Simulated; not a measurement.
# The 1T-ZrS2 bilayer (AA) between two gates, part 2 of 4

Wanted: Fermi level and gate voltage of the 1T-ZrS2 bilayer (AA) as it is charged.

Plane-wave DFT, PBE-D3(BJ), built-in PAW.

So far. Step 2 (Relaxation): The lattice constant a goes from 3.680 to 3.641 Å.

## Step 3: Gated layer, added electrons 0, start network

The slab is cut off from its images along the normal. A charged sheet stands for each gate, the layer takes the opposite charge, and a barrier ahead of the sheet keeps electrons from leaking to it. The uncharged case sets the zero; a dense mesh is needed because few carriers fill a small part of the zone.

The cell differs from the one that the last finished run ended in (c 49.602 → 47.969 Å).

Input file input.yaml:

```yaml
crystal:
  lattice:
    - [3.6408520221, 0.0, 0.0]
    - [-1.8204260111, 3.1530703426, 0.0]
    - [0.0, 0.0, 47.968657843]
  atoms:
    - { symbol: S, position: [0.6666666667, 0.3333333333, 0.4096424808] }
    - { symbol: Zr, position: [0.0, 0.0, 0.4401171303] }
    - { symbol: S, position: [0.3333333333, 0.6666666667, 0.4705352223] }
    - { symbol: S, position: [0.6666666667, 0.3333333333, 0.5294647777] }
    - { symbol: Zr, position: [0.0, 0.0, 0.5598828697] }
    - { symbol: S, position: [0.3333333333, 0.6666666667, 0.5903575192] }
  periodic: [true, true, false]
  symmetry: { detect: true }
kpoints:
  mp_grid: { grid: [48, 48, 1] }
  band_path:
    path: [[0, 0, 0], [0.5, 0, 0], [0.33333333, 0.33333333, 0], [0, 0, 0]]
    npoints: 16
hamiltonian:
  xc: pbe
  dispersion: d3bj
scf:
  occupations: { method: fermi_dirac, width: 0.02585 }
  convergence: { dr2_threshold: 1.0e-10 }
output:
  forces: true
  eigenvalues: true
  dos: { projected: true, e_range: [-3, 3], de: 0.01 }
  write_potential: true
  write_density: true
  volumetric_format: npy
  elf: true
external_charges:
  - { charge: 0, barrier: 10, axis: 3, height: 31.819, sigma: 0.25 }
  - { charge: 0, barrier: 10, axis: 3, height: 16.15, sigma: 0.25 }
```

Launch:

```console
$ dft run input.yaml --threads 4 --pin off --max-ram 16384MiB --backend cpu --events-out ev --progress --plain --runs-dir out
```

Numbers of over 12 decimals in the logs are rounded to 6 here.

Log:

```text
[...]
Crystal: 6 atoms, lattice volume = 550.674 Å³
Basis set: ecut = 420 eV, 10625 PW (Γ), exchange–correlation on 50×50×648 points (8 copies of the dense FFT grid, shifted against one another)
Bands: 30, of which v1, the nominal top of the filled ones, is band 24 counted from 1 (23 counted from 0)
Symmetry: 6 space group operations
k-points: 217 of 2304 (time reversal used)
[...]
SCF iter   1: F=—  HF=-11987.026287 eV  |F-HF|=—  |Δ(HF+E_count)|=         —  Δρ=9.26e-4  dr2=3.15e-2  ethr=1.77e-3  ⟨swp⟩=13.6  Hψ=50716  notcnv=0
[...]
SCF iter  12: F=-11987.025900 eV  HF=-11987.025900 eV  |F-HF|=3.46e-11  |Δ(HF+E_count)|=  6.91e-11  Δρ=5.31e-8  dr2=3.42e-11  ethr=1.00e-12  ⟨swp⟩=18.3  Hψ=62295  notcnv=0
SCF 1 converged in 12 iterations: F = -11987.025900 eV  dr2 = 3.42e-11
[...]
NSCF: frozen V_eff on 49 k-points
[...]
SCF converged after 12 iterations
Free energy (F): -11987.025900 eV
[...]
Internal energy: -11987.025900 eV  (E = F + TS)
E sigma→0 (E₀):  -11987.025900 eV
Fermi energy:    -5.873969 eV
[...]
--- Forces (eV/Å), atoms and charges each counted from 1 ---
  atom   1  S      0.00000000     0.00000000     0.00418519
  atom   2  Zr    -0.00000000     0.00000000     0.00339924
  atom   3  S     -0.00000000     0.00000000    -0.00108762
  atom   4  S      0.00000000     0.00000000     0.00108312
  atom   5  Zr     0.00000000     0.00000000    -0.00339568
  atom   6  S     -0.00000000     0.00000000    -0.00418109
  external charge   1     0.00000000     0.00000000     0.00383624
  external charge   2     0.00000000     0.00000000    -0.00384035
  max |Σ_I F_I| component, the external charges' with the atoms': 9.57e-7 eV/Å
--- Band table (eV; the first three rows and the last of 217) ---
  k-point 0: bands = [... 20 lower, -6.4605, -6.4605, -6.3637, -6.3637, -4.7201, -4.7201, -4.6954, -4.6954, ... 2 higher]
  k-point 1: bands = [... 20 lower, -6.4920, -6.4763, -6.3979, -6.3781, -4.7124, -4.7026, -4.6863, -4.6768, ... 2 higher]
  k-point 2: bands = [... 20 lower, -6.5711, -6.5212, -6.4938, -6.4194, -4.6934, -4.6639, -4.6517, -4.6240, ... 2 higher]
  k-point 216: bands = [... 20 lower, -8.1796, -8.1619, -8.1619, -7.8247, -3.9691, -3.9055, -3.3290, -3.3290, ... 2 higher]
```

It took 2.8 min on 4 threads of Arm Neoverse V1, shared host; peak memory 2.7 GiB; 11 min of CPU time.

The column dr2 measures how far the density is from self-consistency, as an energy; F and HF (Harris–Foulkes) agree once it is small.

Numbers from this step:

```
gap on the k-mesh                                                                   : 1.010 eV
gap along the path                                                                  : 1.010 eV
smallest direct gap along the path                                                  : 1.644 eV
gap, the smaller of path and mesh                                                   : 1.010 eV
potential beyond the upper barrier and gate, less the barrier, from the Fermi level : 5.874 eV
```

Running mean over a fixed 2.5 Å (it still follows the layers) of the planar mean; beyond a gate it holds the 10 eV model barrier. Electron's electrostatic potential energy less the Fermi level against z:

```
z (Å)  electron's electrostatic potential energy less the Fermi level (eV)
  5.0                                                                 15.9
  7.5                                                                 15.9
 10.0                                                                 15.9
 12.5                                                                 15.9
 15.0                                                                 15.2
 17.5                                                                 5.82
 20.0                                                                -6.18
 22.5                                                                -4.25
 25.0                                                                -1.30
 27.5                                                                -8.34
 30.0                                                                 4.62
 32.5                                                                 13.6
 35.0                                                                 15.9
 37.5                                                                 15.9
 40.0                                                                 15.9
 42.5                                                                 15.9
```

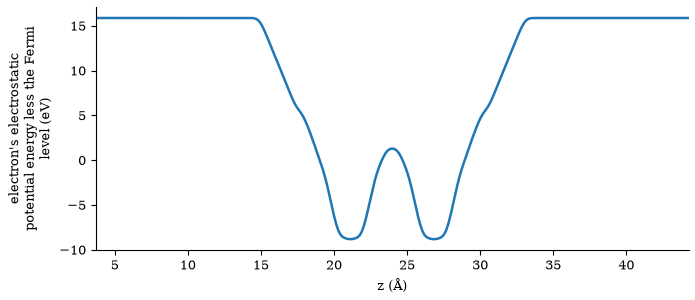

Electron's electrostatic potential energy less the Fermi level against z.

The density of states has structure finer than the step of the table below, so its rows give means over 0.25 eV, whole bins alone (the curve runs from -3 to 1.9 eV). Peaks (eV: height): -2.940: 17.6, -2.830: 13.8, -2.590: 12.5, -2.350: 8.89, -1.870: 8.73, -1.420: 9.16, -0.670: 9.82.

The density of states by energy, zero at the Fermi level of the run, which the smearing sets inside the gap; means over each step:

```
energy (eV)  density of states (states/eV a cell)
      -2.75                                  8.74
      -2.50                                  8.18
      -2.25                                  4.20
      -2.00                                  4.59
      -1.75                                  6.14
      -1.50                                  7.19
      -1.25                                  4.80
      -1.00                                  2.92
      -0.75                                  2.86
      -0.50                                 0.214
      -0.25                                     0
       0.00                                     0
       0.25                                     0
       0.50                                 0.457
       0.75                                  2.46
       1.00                                  3.06
       1.25                                  4.92
       1.50                                  4.11
       1.75                                  3.27
```

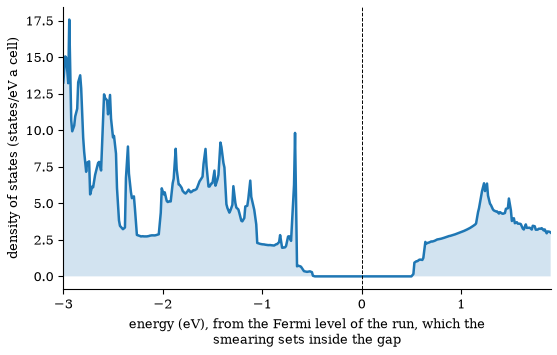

Density of states, plotted against energy.

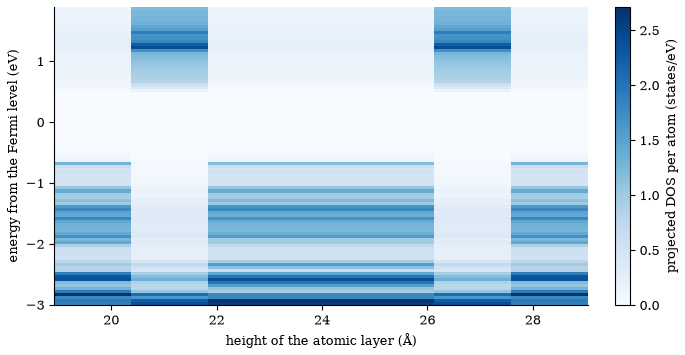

Projected DOS per atom over height of the atomic layer and energy from the Fermi level. Layers: S Zr S S Zr S from below.

The electronic bands at the labelled points (eV, zero at the Fermi level of the run, which the smearing sets inside the gap):

```
point  band 21  band 22  band 23  band 24  band 25  band 26  band 27  band 28
    Γ    -0.59    -0.59    -0.49    -0.49     1.15     1.15     1.18     1.18
    M    -2.02    -1.55    -1.40    -1.37     0.52     0.62     2.94     2.95
    K    -2.31    -2.29    -2.29    -1.95     1.90     1.97     2.54     2.54
    Γ    -0.59    -0.59    -0.49    -0.49     1.15     1.15     1.18     1.18
```

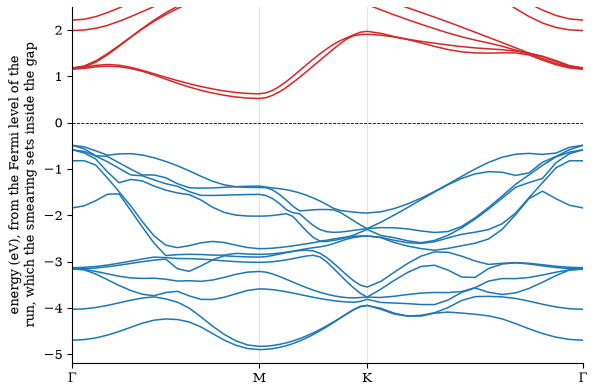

Electronic bands along the path; lines of filled and empty bands in two colours.

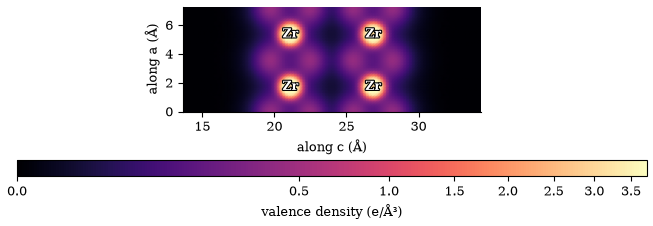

Valence density in the ca plane at fractional y = 0.000, with atoms of Zr within 0.2 Å of it. It is the smooth field of the valence electrons, not physical close to the nuclei. The map starts off the cell's origin, so that atoms lie inside it. The colour scale is stretched toward low values. The far vacuum is left out of the map.

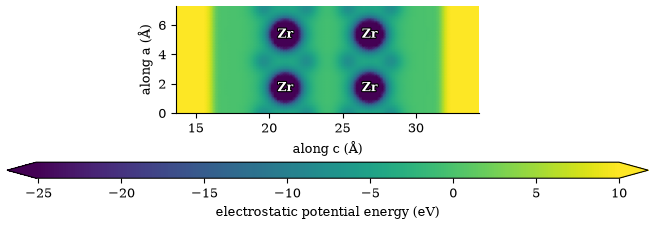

Electrostatic potential energy in the ca plane at fractional y = 0.000, with atoms of Zr within 0.2 Å of it. With pseudopotentials it is smooth inside the atoms' cores, unlike the true potential. The map starts off the cell's origin, so that atoms lie inside it. The far vacuum is left out of the map.

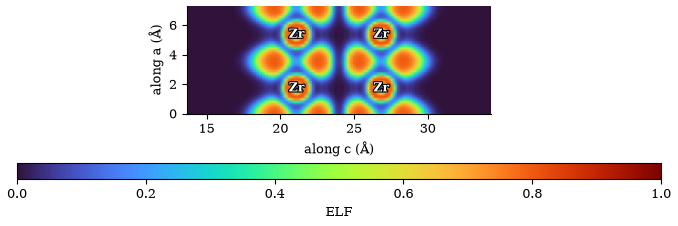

ELF in the ca plane at fractional y = 0.000, with atoms of Zr within 0.2 Å of it. It is the smooth field of the valence electrons, not physical close to the nuclei. The map starts off the cell's origin, so that atoms lie inside it. The far vacuum is left out of the map.

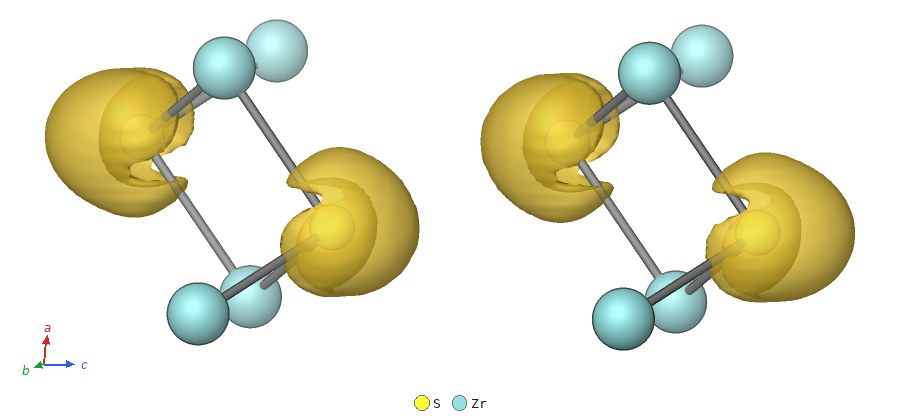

Surface of ELF = 0.84.

The gap, the smaller of path and mesh, is 1.010 eV.

## Step 4: Gated layer, added electrons 1×10¹³ per cm²

Changes to input.yaml since step 3:

```diff
@@ -14,2 +14,3 @@
   symmetry: { detect: true }
+total_charge: -0.01148
 kpoints:
@@ -28,3 +29,2 @@
   eigenvalues: true
-  dos: { projected: true, e_range: [-3, 3], de: 0.01 }
   write_potential: true
@@ -32,5 +32,6 @@
   volumetric_format: npy
-  elf: true
 external_charges:
   - { charge: 0, barrier: 10, axis: 3, height: 31.819, sigma: 0.25 }
+  - { charge: 0.00574, axis: 3, height: 33.319, sigma: 0.5 }
   - { charge: 0, barrier: 10, axis: 3, height: 16.15, sigma: 0.25 }
+  - { charge: 0.00574, axis: 3, height: 14.65, sigma: 0.5 }
```

Log:

```text
[...]
Crystal: 6 atoms, lattice volume = 550.674 Å³
Basis set: ecut = 420 eV, 10625 PW (Γ), exchange–correlation on 50×50×648 points (8 copies of the dense FFT grid, shifted against one another)
Bands: 31, of which v1, the nominal top of the filled ones, is band 24 counted from 1 (23 counted from 0)
Symmetry: 6 space group operations
k-points: 217 of 2304 (time reversal used)
[...]
SCF iter   1: F=—  HF=-11988.698812 eV  |F-HF|=—  |Δ(HF+E_count)|=         —  Δρ=2.51e-2  dr2=5.50e0  ethr=3.10e-3  ⟨swp⟩=15.4  Hψ=56648  notcnv=0
[...]
SCF iter  14: F=-11987.085929 eV  HF=-11987.085929 eV  |F-HF|=1.37e-9  |Δ(HF+E_count)|=   1.80e-9  Δρ=8.67e-8  dr2=4.33e-11  ethr=1.00e-12  ⟨swp⟩=24.7  Hψ=62539  notcnv=0
SCF 1 converged in 14 iterations: F = -11987.085929 eV  dr2 = 4.33e-11
[...]
SCF converged after 14 iterations
Free energy (F): -11987.085929 eV
[...]
Internal energy: -11987.085032 eV  (E = F + TS)
E sigma→0 (E₀):  -11987.085480 eV
Entropy (-TS):   -0.000896 eV (-0.149 meV/atom)
Fermi energy:    -5.004515 eV
[...]
--- Forces (eV/Å), atoms and charges each counted from 1 ---
  atom   1  S      0.00000000     0.00000000    -0.01274014
  atom   2  Zr    -0.00000000    -0.00000000     0.02217557
  atom   3  S     -0.00000000    -0.00000000    -0.00287716
  atom   4  S      0.00000000     0.00000000     0.00287358
  atom   5  Zr     0.00000000     0.00000000    -0.02217438
  atom   6  S     -0.00000000     0.00000000     0.01274478
  external charge   1     0.00000000     0.00000000     0.00405811
  external charge   2     0.00000000     0.00000000    -0.00025958
  external charge   3     0.00000000     0.00000000    -0.00406240
  external charge   4     0.00000000     0.00000000     0.00025958
  max |Σ_I F_I| component, the external charges' with the atoms': 2.05e-6 eV/Å
--- Band table (eV; the first three rows and the last of 217) ---
  k-point 0: bands = [... 20 lower, -6.0941, -6.0941, -5.9974, -5.9974, -4.3502, -4.3502, -4.3256, -4.3256, ... 3 higher]
  k-point 1: bands = [... 20 lower, -6.1258, -6.1099, -6.0315, -6.0118, -4.3426, -4.3328, -4.3165, -4.3070, ... 3 higher]
  k-point 2: bands = [... 20 lower, -6.2058, -6.1547, -6.1274, -6.0530, -4.3237, -4.2942, -4.2820, -4.2542, ... 3 higher]
  k-point 216: bands = [... 20 lower, -7.8153, -7.7971, -7.7971, -7.4587, -3.5995, -3.5358, -2.9609, -2.9609, ... 3 higher]
```

Wall time 3.1 min (4 threads); peak memory 2.7 GiB; 12 min of CPU time.

Numbers from this step:

* energy at zero smearing: -11987.0855 eV
* potential beyond the upper barrier and gate, less the barrier, from the Fermi level: 5.005 eV

The electronic bands at the labelled points (eV, zero at the Fermi level):

```
point  band 21  band 22  band 23  band 24  band 25  band 26  band 27  band 28
    Γ    -1.09    -1.09    -0.99    -0.99     0.65     0.65     0.68     0.68
    M    -2.53    -2.05    -1.91    -1.87     0.02     0.12     2.44     2.45
    K    -2.81    -2.79    -2.79    -2.45     1.41     1.47     2.04     2.04
    Γ    -1.09    -1.09    -0.99    -0.99     0.65     0.65     0.68     0.68
```

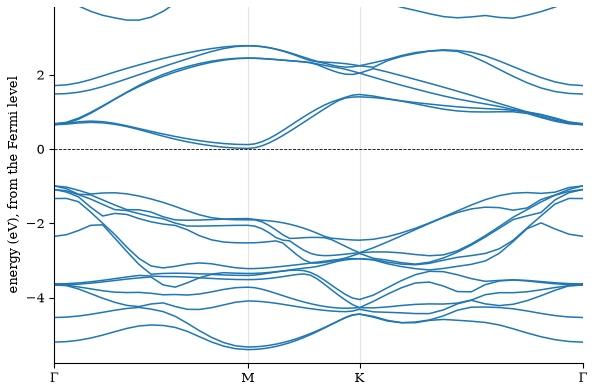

Electronic bands along the path.

Against the uncharged case this takes +0.87 V.

## Step 5: Gated layer, added electrons 3×10¹³ per cm²

Changes to input.yaml since step 4:

```diff
@@ -14,3 +14,3 @@
   symmetry: { detect: true }
-total_charge: -0.01148
+total_charge: -0.03444
 kpoints:
@@ -34,4 +34,4 @@
   - { charge: 0, barrier: 10, axis: 3, height: 31.819, sigma: 0.25 }
-  - { charge: 0.00574, axis: 3, height: 33.319, sigma: 0.5 }
+  - { charge: 0.01722, axis: 3, height: 33.319, sigma: 0.5 }
   - { charge: 0, barrier: 10, axis: 3, height: 16.15, sigma: 0.25 }
-  - { charge: 0.00574, axis: 3, height: 14.65, sigma: 0.5 }
+  - { charge: 0.01722, axis: 3, height: 14.65, sigma: 0.5 }
```

Log:

```text
[...]
Crystal: 6 atoms, lattice volume = 550.674 Å³
Basis set: ecut = 420 eV, 10625 PW (Γ), exchange–correlation on 50×50×648 points (8 copies of the dense FFT grid, shifted against one another)
Bands: 31, of which v1, the nominal top of the filled ones, is band 24 counted from 1 (23 counted from 0)
Symmetry: 6 space group operations
k-points: 217 of 2304 (time reversal used)
[...]
--- Band table (eV; the first three rows and the last of 217) ---
  k-point 0: bands = [... 20 lower, -5.3634, -5.3634, -5.2667, -5.2667, -3.6125, -3.6125, -3.5878, -3.5878, ... 3 higher]
  k-point 1: bands = [... 20 lower, -5.3953, -5.3791, -5.3008, -5.2810, -3.6049, -3.5951, -3.5788, -3.5693, ... 3 higher]
  k-point 2: bands = [... 20 lower, -5.4771, -5.4238, -5.3967, -5.3221, -3.5862, -3.5569, -3.5444, -3.5167, ... 3 higher]
  k-point 216: bands = [... 20 lower, -7.0886, -7.0683, -7.0683, -6.7286, -2.8620, -2.7983, -2.2266, -2.2266, ... 3 higher]
[key lines of the parts left out:]
SCF converged after 13 iterations
Free energy (F): -11987.193093 eV
Fermi energy:    -4.233631 eV
```

Wall time 3 min (4 threads); peak memory 2.7 GiB.

Electronic bands along the path, in eV, zero at the Fermi level:

```
point  band 21  band 22  band 23  band 24  band 25  band 26  band 27  band 28
    Γ    -1.13    -1.13    -1.03    -1.03     0.62     0.62     0.65     0.65
    M    -2.58    -2.09    -1.95    -1.91    -0.02     0.08     2.41     2.42
    K    -2.85    -2.83    -2.83    -2.49     1.37     1.44     2.01     2.01
    Γ    -1.13    -1.13    -1.03    -1.03     0.62     0.62     0.65     0.65
```

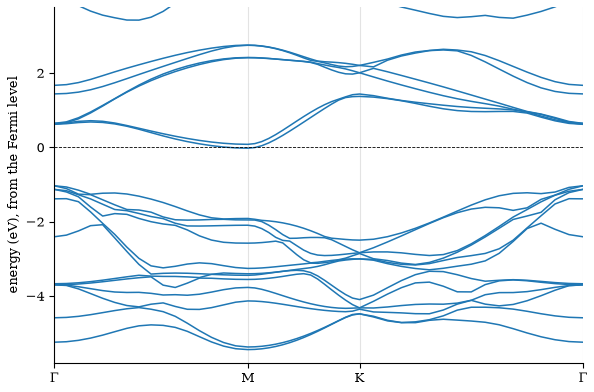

Electronic bands along the path.

Against the uncharged case this takes +1.64 V.

## Step 6: Gated layer, added electrons 6×10¹³ per cm²

Changes to input.yaml since step 5:

```diff
@@ -14,3 +14,3 @@
   symmetry: { detect: true }
-total_charge: -0.03444
+total_charge: -0.06888
 kpoints:
@@ -34,4 +34,4 @@
   - { charge: 0, barrier: 10, axis: 3, height: 31.819, sigma: 0.25 }
-  - { charge: 0.01722, axis: 3, height: 33.319, sigma: 0.5 }
+  - { charge: 0.03444, axis: 3, height: 33.319, sigma: 0.5 }
   - { charge: 0, barrier: 10, axis: 3, height: 16.15, sigma: 0.25 }
-  - { charge: 0.01722, axis: 3, height: 14.65, sigma: 0.5 }
+  - { charge: 0.03444, axis: 3, height: 14.65, sigma: 0.5 }
```

Log:

```text
[...]
Crystal: 6 atoms, lattice volume = 550.674 Å³
Basis set: ecut = 420 eV, 10625 PW (Γ), exchange–correlation on 50×50×648 points (8 copies of the dense FFT grid, shifted against one another)
Bands: 31, of which v1, the nominal top of the filled ones, is band 24 counted from 1 (23 counted from 0)
Symmetry: 6 space group operations
k-points: 217 of 2304 (time reversal used)
[...]
--- Band table (eV; the first three rows and the last of 217) ---
  k-point 0: bands = [... 20 lower, -4.2725, -4.2725, -4.1758, -4.1758, -2.5111, -2.5111, -2.4863, -2.4863, ... 3 higher]
  k-point 1: bands = [... 20 lower, -4.3046, -4.2882, -4.2098, -4.1900, -2.5036, -2.4937, -2.4775, -2.4679, ... 3 higher]
  k-point 2: bands = [... 20 lower, -4.3887, -4.3327, -4.3057, -4.2309, -2.4852, -2.4559, -2.4432, -2.4156, ... 3 higher]
  k-point 216: bands = [... 20 lower, -6.0035, -5.9778, -5.9778, -5.6382, -1.7611, -1.6973, -1.1305, -1.1305, ... 3 higher]
[key lines of the parts left out:]
SCF converged after 12 iterations
Free energy (F): -11987.323387 eV
Fermi energy:    -3.106168 eV
```

The job ended after 3 min (4 threads; peak memory 2.8 GiB; 12 min of CPU time).

Electronic bands along the path, in eV, zero at the Fermi level:

```
point  band 21  band 22  band 23  band 24  band 25  band 26  band 27  band 28
    Γ    -1.17    -1.17    -1.07    -1.07     0.60     0.60     0.62     0.62
    M    -2.63    -2.13    -2.00    -1.95    -0.06     0.05     2.39     2.39
    K    -2.90    -2.87    -2.87    -2.53     1.35     1.41     1.98     1.98
    Γ    -1.17    -1.17    -1.07    -1.07     0.60     0.60     0.62     0.62
```

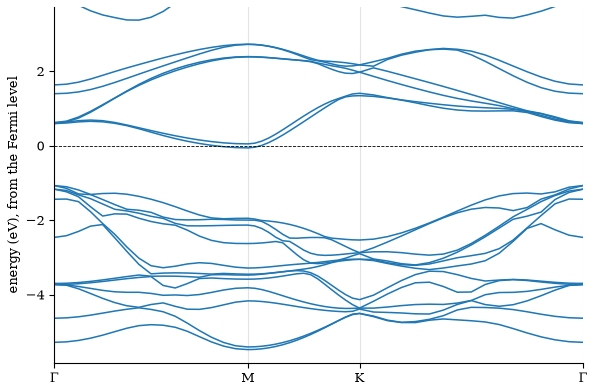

Electronic bands along the path.

Against the uncharged case this takes +2.77 V.

[end of part 2 of 4]

[Logs are printed without paths, hosts, clocks, repeated set-up lines and the standing remarks that a program may print on its own settings, such as how far it seeks lower states.]

[Hosts, paths, dates, database ids (printed as entryN), source tags and the programs' standing remarks are cut or masked in the printed files.]

[Maps of the electrostatic potential energy from the program leave out the sawtooth potential of an applied field or a dipole correction, so their vacuum need not be flat; planar profiles and work functions include it.]
